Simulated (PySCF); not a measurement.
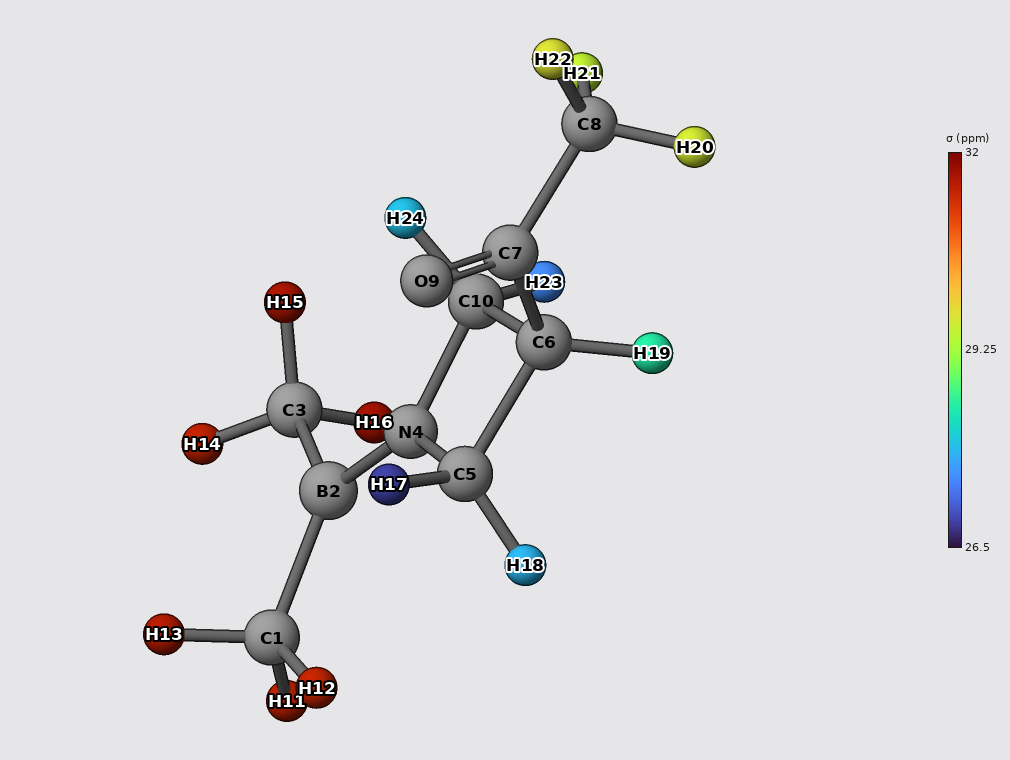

Atoms are coloured by their isotropic NMR shieldings (H only, the others grey). The computed structure is the end point of a GFN2-xTB optimisation. No frequency run is at hand to confirm it as a minimum. Method: GIAO PBE0/pcSseg-1 NMR shielding, non-relativistic, gas phase (PySCF 2.14.0).

Give the isotropic NMR shieldings of the H atoms atom by atom.

```tsv
atom	σ (ppm)
H11	31.51
H12	31.44
H13	31.55
H14	31.47
H15	31.65
H16	31.71
H17	26.88
H18	27.84
H19	28.46
H20	29.65
H21	29.50
H22	29.73
H23	27.48
H24	27.93
```

The geometry is semi-empirical. Around B such bond lengths and angles can be off by a tenth of an ångström or more and by several degrees, and values that hang on the shape move with them.

The PBE0/pcSseg-1 NMR shielding run behind this (24 atoms in its input) took 66 s (wall time) on one thread of Arm Neoverse V2, with a peak memory of 1.1 GiB. The host was shared with other jobs.
